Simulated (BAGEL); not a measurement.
# doublet BSiH5Cl: levels of theory compared

Aim: a comparison of 6 runs (UHF/STO-3G, UHF/3-21G, ROHF/6-31G*, UHF/6-31G*, ROHF/6-311+G**, UHF/6-311+G**) of doublet BSiH5Cl. 

The calculation is run with BAGEL 1.2.2.

2 further runs of the same task are left out: 1 that didn't finish, 1 set aside as unsound or not needed.

### Step 1. The system as given

BSiH5Cl has 8 atoms, charge 0, and is taken as a doublet. As SMILES of the parent species, `[BH3-][SiH2]Cl`. The shape is that of a GFN2-xTB optimisation. That shape belongs to the parent species and isn't relaxed for this state.

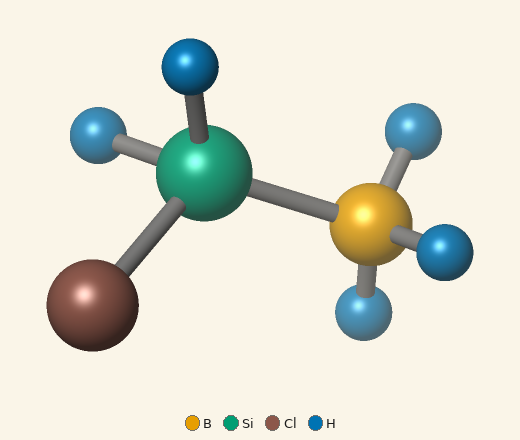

The structure, seen from a chosen angle (boron amber, silicon teal, chlorine brown, hydrogen blue).

### Step 2. The energy at UHF/STO-3G (density fitting with qzvpp-jkfit) (run 1)

job.json

```json
{ "bagel" : [

{
  "title" : "molecule",
  "basis" : "sto-3g",
  "df_basis" : "qzvpp-jkfit",
  "angstrom" : true,
  "geometry" : [
    { "atom" : "B", "xyz" : [       0.867510,       0.762590,       0.000560 ] },
    { "atom" : "Si", "xyz" : [      -0.677200,      -0.448850,       0.041550 ] },
    { "atom" : "Cl", "xyz" : [      -0.450770,      -2.482050,      -0.598760 ] },
    { "atom" : "H", "xyz" : [       1.298070,       0.924190,      -1.126120 ] },
    { "atom" : "H", "xyz" : [       1.771250,       0.386630,       0.723660 ] },
    { "atom" : "H", "xyz" : [       0.460270,       1.842490,       0.418370 ] },
    { "atom" : "H", "xyz" : [      -1.370130,      -0.792710,       1.318910 ] },
    { "atom" : "H", "xyz" : [      -1.899000,      -0.192280,      -0.778170 ] }
  ]
},

{ "title" : "uhf", "nopen" : 1 },

{ "title" : "print", "file" : "orbitals.molden", "orbitals" : true }

]}
```

Started as:

```console
BAGEL_NUM_THREADS=1 BAGEL job.json > job.out
```

The program printed:

```text
* using 1 threads per process

  ===============================================================
  ===============================================================

  *** Geometry ***

  { "atom" : "B", "xyz" : [      1.639356,      1.441086,      0.001058 ] },
  { "atom" : "Si", "xyz" : [     -1.279723,     -0.848204,      0.078518 ] },
  { "atom" : "Cl", "xyz" : [     -0.851832,     -4.690395,     -1.131492 ] },
  { "atom" : "H", "xyz" : [      2.452997,      1.746466,     -2.128058 ] },
  { "atom" : "H", "xyz" : [      3.347177,      0.730625,      1.367519 ] },
  { "atom" : "H", "xyz" : [      0.869784,      3.481801,      0.790605 ] },
  { "atom" : "H", "xyz" : [     -2.589170,     -1.498005,      2.492379 ] },
  { "atom" : "H", "xyz" : [     -3.588590,     -0.363357,     -1.470528 ] },

  Number of auxiliary basis functions:      421

  Since a DF basis is specified, we compute 2- and 3-index integrals:
    o Being stored without compression. Storage requirement is 0.003 GB

  Number of basis functions:       28
  Number of electrons      :       41

    * METHOD: MOLECULE                             0.12

  *** Open-shell HF ***

  === Nuclear Repulsion ===
   132.0496755985

      * DIIS with orbital gradients will be used.

  === UHF iteration (sto-3g) ===
      0       -767.28213168          0.02790895           0.03
      1       -767.35958128          0.00669000           0.03
      2       -767.36432344          0.00217894           0.03
      3       -767.36505596          0.00103746           0.03
      4       -767.36544488          0.00046329           0.03
      5       -767.36559889          0.00023296           0.03
      6       -767.36564371          0.00016522           0.03
      7       -767.36566934          0.00009695           0.03
      8       -767.36567758          0.00002112           0.03
      9       -767.36567866          0.00001097           0.03
     10       -767.36567921          0.00000507           0.03
     11       -767.36567928          0.00000258           0.03
     12       -767.36567929          0.00000126           0.03
     13       -767.36567929          0.00000065           0.03
     14       -767.36567929          0.00000051           0.03
     15       -767.36567929          0.00000034           0.03
     16       -767.36567929          0.00000012           0.03
     17       -767.36567929          0.00000008           0.03
     18       -767.36567929          0.00000004           0.03
     19       -767.36567929          0.00000002           0.03
     20       -767.36567929          0.00000001           0.03
     21       -767.36567929          0.00000001           0.03
    * SCF iteration converged.

    * S^2 (UHF) is 0.7544

    * Permanent dipole moment:
           (    0.678818,    -0.613766,    -0.346532) a.u.

    * METHOD: UHF                                  0.75

    * METHOD: PRINT                                0.00

  ===============================================================
```

Run time: 1 s. Hardware: 1 thread of Arm Neoverse V2, shared host.

### Step 3. A single-point energy at UHF/3-21G (density fitting with qzvpp-jkfit) (run 2)

input.json

```json
{ "bagel": [

{
  "title": "molecule",
  "basis": "3-21g",
  "df_basis": "qzvpp-jkfit",
  "angstrom": "true",
  "geometry": [
    { "atom": "B", "xyz": [    0.867510,    0.762590,    0.000560 ] },
    { "atom": "Si", "xyz": [   -0.677200,   -0.448850,    0.041550 ] },
    { "atom": "Cl", "xyz": [   -0.450770,   -2.482050,   -0.598760 ] },
    { "atom": "H", "xyz": [    1.298070,    0.924190,   -1.126120 ] },
    { "atom": "H", "xyz": [    1.771250,    0.386630,    0.723660 ] },
    { "atom": "H", "xyz": [    0.460270,    1.842490,    0.418370 ] },
    { "atom": "H", "xyz": [   -1.370130,   -0.792710,    1.318910 ] },
    { "atom": "H", "xyz": [   -1.899000,   -0.192280,   -0.778170 ] }
  ]
},
{ "title": "uhf", "nopen": 1 },
{ "title": "print", "file": "orbitals.molden", "orbitals": "true" }

]}
```

Started as:

```console
BAGEL_NUM_THREADS=1 BAGEL input.json > input.out
```

The program printed:

```text
* using 1 threads per process

  ===============================================================
  ===============================================================

  *** Geometry ***

  { "atom" : "B", "xyz" : [      1.639356,      1.441086,      0.001058 ] },
  { "atom" : "Si", "xyz" : [     -1.279723,     -0.848204,      0.078518 ] },
  { "atom" : "Cl", "xyz" : [     -0.851832,     -4.690395,     -1.131492 ] },
  { "atom" : "H", "xyz" : [      2.452997,      1.746466,     -2.128058 ] },
  { "atom" : "H", "xyz" : [      3.347177,      0.730625,      1.367519 ] },
  { "atom" : "H", "xyz" : [      0.869784,      3.481801,      0.790605 ] },
  { "atom" : "H", "xyz" : [     -2.589170,     -1.498005,      2.492379 ] },
  { "atom" : "H", "xyz" : [     -3.588590,     -0.363357,     -1.470528 ] },

  Number of auxiliary basis functions:      421

  Since a DF basis is specified, we compute 2- and 3-index integrals:
    o Being stored without compression. Storage requirement is 0.007 GB

  Number of basis functions:       45
  Number of electrons      :       41

    * METHOD: MOLECULE                             0.12

  *** Open-shell HF ***

  === Nuclear Repulsion ===
   132.0496755985

      * DIIS with orbital gradients will be used.

  === UHF iteration (3-21g) ===
      0       -771.95960168          0.02419407           0.05
      1       -772.01564247          0.00889179           0.05
      2       -772.02288755          0.00357352           0.05
      3       -772.02453907          0.00128308           0.06
      4       -772.02508643          0.00058415           0.06
      5       -772.02527512          0.00029740           0.05
      6       -772.02533794          0.00019303           0.05
      7       -772.02536248          0.00015063           0.05
      8       -772.02538685          0.00008127           0.05
      9       -772.02539315          0.00003390           0.05
     10       -772.02539434          0.00001884           0.05
     11       -772.02539483          0.00001041           0.05
     12       -772.02539504          0.00000434           0.05
     13       -772.02539507          0.00000170           0.05
     14       -772.02539507          0.00000073           0.05
     15       -772.02539508          0.00000032           0.05
     16       -772.02539508          0.00000017           0.05
     17       -772.02539508          0.00000014           0.05
     18       -772.02539508          0.00000011           0.05
     19       -772.02539508          0.00000006           0.05
     20       -772.02539508          0.00000004           0.05
     21       -772.02539508          0.00000002           0.05
     22       -772.02539508          0.00000001           0.05
     23       -772.02539508          0.00000001           0.05
    * SCF iteration converged.

    * S^2 (UHF) is 0.7572

    * Permanent dipole moment:
           (    0.466994,    -0.808150,    -0.349078) a.u.

    * METHOD: UHF                                  1.35

    * METHOD: PRINT                                0.00

  ===============================================================
```

It took 1.6 s on 1 thread of Arm Neoverse V2, shared host.

Run 3 isn't shown in full; the table further down has it.

### Step 4. A single-point energy at UHF/6-31G(d) (density fitting with qzvpp-jkfit, spherical functions) (run 4)

calc.json

```json
{ "bagel" : [

{
  "title" : "molecule",
  "basis" : "6-31gs.json",
  "df_basis" : "qzvpp-jkfit",
  "angstrom" : true,
  "geometry" : [
    { "atom" : "B", "xyz" : [    0.867510,    0.762590,    0.000560 ] },
    { "atom" : "Si", "xyz" : [   -0.677200,   -0.448850,    0.041550 ] },
    { "atom" : "Cl", "xyz" : [   -0.450770,   -2.482050,   -0.598760 ] },
    { "atom" : "H", "xyz" : [    1.298070,    0.924190,   -1.126120 ] },
    { "atom" : "H", "xyz" : [    1.771250,    0.386630,    0.723660 ] },
    { "atom" : "H", "xyz" : [    0.460270,    1.842490,    0.418370 ] },
    { "atom" : "H", "xyz" : [   -1.370130,   -0.792710,    1.318910 ] },
    { "atom" : "H", "xyz" : [   -1.899000,   -0.192280,   -0.778170 ] }
  ]
},
{ "title" : "uhf", "nopen" : 1 },
{ "title" : "print", "file" : "orbitals.molden", "orbitals" : true }

]}
```

The basis set 6-31G* is read from a file made from the Basis Set Exchange's data (not shown).

Started as:

```console
BAGEL_NUM_THREADS=1 BAGEL calc.json > calc.out
```

The program printed:

```text
* using 1 threads per process

  ===============================================================
  ===============================================================

  *** Geometry ***

  { "atom" : "B", "xyz" : [      1.639356,      1.441086,      0.001058 ] },
  { "atom" : "Si", "xyz" : [     -1.279723,     -0.848204,      0.078518 ] },
  { "atom" : "Cl", "xyz" : [     -0.851832,     -4.690395,     -1.131492 ] },
  { "atom" : "H", "xyz" : [      2.452997,      1.746466,     -2.128058 ] },
  { "atom" : "H", "xyz" : [      3.347177,      0.730625,      1.367519 ] },
  { "atom" : "H", "xyz" : [      0.869784,      3.481801,      0.790605 ] },
  { "atom" : "H", "xyz" : [     -2.589170,     -1.498005,      2.492379 ] },
  { "atom" : "H", "xyz" : [     -3.588590,     -0.363357,     -1.470528 ] },

  Number of auxiliary basis functions:      421

  Since a DF basis is specified, we compute 2- and 3-index integrals:
    o Being stored without compression. Storage requirement is 0.012 GB

  Number of basis functions:       60
  Number of electrons      :       41

    * METHOD: MOLECULE                             0.15

  *** Open-shell HF ***

  === Nuclear Repulsion ===
   132.0496755985

      * DIIS with orbital gradients will be used.

  === UHF iteration (6-31gs.json) ===
      0       -775.80652318          0.02414074           0.07
      1       -775.87921105          0.00889077           0.07
      2       -775.88998105          0.00358145           0.07
      3       -775.89230818          0.00148733           0.07
      4       -775.89329568          0.00054031           0.07
      5       -775.89349660          0.00024344           0.07
      6       -775.89355599          0.00012985           0.07
      7       -775.89357214          0.00009953           0.07
      8       -775.89358655          0.00005187           0.07
      9       -775.89358987          0.00002081           0.07
     10       -775.89359076          0.00000959           0.07
     11       -775.89359106          0.00000558           0.07
     12       -775.89359117          0.00000238           0.07
     13       -775.89359118          0.00000095           0.07
     14       -775.89359118          0.00000040           0.07
     15       -775.89359118          0.00000018           0.07
     16       -775.89359118          0.00000009           0.07
     17       -775.89359118          0.00000006           0.07
     18       -775.89359118          0.00000004           0.07
     19       -775.89359118          0.00000002           0.07
     20       -775.89359118          0.00000001           0.07
     21       -775.89359118          0.00000001           0.07
    * SCF iteration converged.

    * S^2 (UHF) is 0.7588

    * Permanent dipole moment:
           (    0.431200,    -0.585636,    -0.276216) a.u.

    * METHOD: UHF                                  1.74

    * METHOD: PRINT                                0.01

  ===============================================================
```

Wall time 2 s (1 thread of Arm Neoverse V2, shared host).

Run 5 isn't shown in full; the table further down has it.

### Step 5. The energy at UHF/6-311+G(d,p) (density fitting with qzvpp-jkfit) (run 6)

job.json: that of step 2 with these lines changed.

```diff
@@ -4,3 +4,3 @@
   "title" : "molecule",
-  "basis" : "sto-3g",
+  "basis" : "6-311+gss.json",
   "df_basis" : "qzvpp-jkfit",
@@ -19,5 +19,12 @@
 
-{ "title" : "uhf", "nopen" : 1 },
+{
+  "title" : "uhf",
+  "nopen" : 1
+},
 
-{ "title" : "print", "file" : "orbitals.molden", "orbitals" : true }
+{
+  "title" : "print",
+  "file" : "orbitals.molden",
+  "orbitals" : true
+}
```

The basis set 6-311+G** is read from a file made from the Basis Set Exchange's data (not shown).

Started as:

```console
BAGEL_NUM_THREADS=1 BAGEL job.json > job.out
```

The program printed:

```text
* using 1 threads per process

  ===============================================================
  ===============================================================

  *** Geometry ***

  { "atom" : "B", "xyz" : [      1.639356,      1.441086,      0.001058 ] },
  { "atom" : "Si", "xyz" : [     -1.279723,     -0.848204,      0.078518 ] },
  { "atom" : "Cl", "xyz" : [     -0.851832,     -4.690395,     -1.131492 ] },
  { "atom" : "H", "xyz" : [      2.452997,      1.746466,     -2.128058 ] },
  { "atom" : "H", "xyz" : [      3.347177,      0.730625,      1.367519 ] },
  { "atom" : "H", "xyz" : [      0.869784,      3.481801,      0.790605 ] },
  { "atom" : "H", "xyz" : [     -2.589170,     -1.498005,      2.492379 ] },
  { "atom" : "H", "xyz" : [     -3.588590,     -0.363357,     -1.470528 ] },

  Number of auxiliary basis functions:      421

  Since a DF basis is specified, we compute 2- and 3-index integrals:
    o Being stored without compression. Storage requirement is 0.042 GB

  Number of basis functions:      112
  Number of electrons      :       41

    * METHOD: MOLECULE                             0.19

  *** Open-shell HF ***

  === Nuclear Repulsion ===
   132.0496755985

      * DIIS with orbital gradients will be used.

  === UHF iteration (6-311+gss.json) ===
      0       -775.86625222          0.01989132           0.16
      1       -775.93901099          0.00794153           0.16
      2       -775.95085937          0.00341405           0.16
      3       -775.95352327          0.00114673           0.16
      4       -775.95443958          0.00042593           0.16
      5       -775.95464233          0.00021023           0.16
      6       -775.95471009          0.00010836           0.17
      7       -775.95472765          0.00008556           0.16
      8       -775.95474818          0.00004647           0.16
      9       -775.95475379          0.00001798           0.16
     10       -775.95475493          0.00000666           0.16
     11       -775.95475524          0.00000411           0.16
     12       -775.95475537          0.00000221           0.16
     13       -775.95475539          0.00000091           0.16
     14       -775.95475539          0.00000038           0.16
     15       -775.95475539          0.00000021           0.16
     16       -775.95475539          0.00000015           0.16
     17       -775.95475539          0.00000011           0.17
     18       -775.95475539          0.00000007           0.16
     19       -775.95475539          0.00000004           0.16
     20       -775.95475539          0.00000002           0.16
     21       -775.95475539          0.00000001           0.16
     22       -775.95475539          0.00000001           0.16
    * SCF iteration converged.

    * S^2 (UHF) is 0.7600

    * Permanent dipole moment:
           (    0.417045,    -0.570955,    -0.268400) a.u.

    * METHOD: UHF                                  3.95

    * METHOD: PRINT                                0.02

  ===============================================================
```

It took 4.5 s on 1 thread of Arm Neoverse V2, shared host; peak memory 0.13 GiB.

### Step 6. The series

```csv
run,level,energy (Eh),dipole moment (D),⟨S²⟩,wall time
1,UHF/STO-3G (density fitting with qzvpp-jkfit),-767.365679,2.49,0.754,1 s
2,UHF/3-21G (density fitting with qzvpp-jkfit),-772.025395,2.53,0.757,1.6 s
3,"ROHF/6-31G* (density fitting with qzvpp-jkfit, spherical functions)",-775.890811,1.99,0.750,1.7 s
4,"UHF/6-31G* (density fitting with qzvpp-jkfit, spherical functions)",-775.893591,1.98,0.759,2 s
5,ROHF/6-311+G** (density fitting with qzvpp-jkfit),-775.951692,1.93,0.750,3.6 s
6,UHF/6-311+G** (density fitting with qzvpp-jkfit),-775.954755,1.92,0.760,4.5 s
```

### Step 7. Summary of results

| quantity | value |
| --- | --- |
| run 6: total energy | -775.95476 Eh |
| run 6: dipole moment | 1.92 D |
| run 6: ⟨S²⟩ | 0.760 |

In words: The dipole moment (its size) runs from 1.92 D (UHF/6-311+G**) to 2.53 D (UHF/3-21G). In run 1 the basis is minimal, so the values are rough. All runs together took 15 s, the longest 4.5 s.
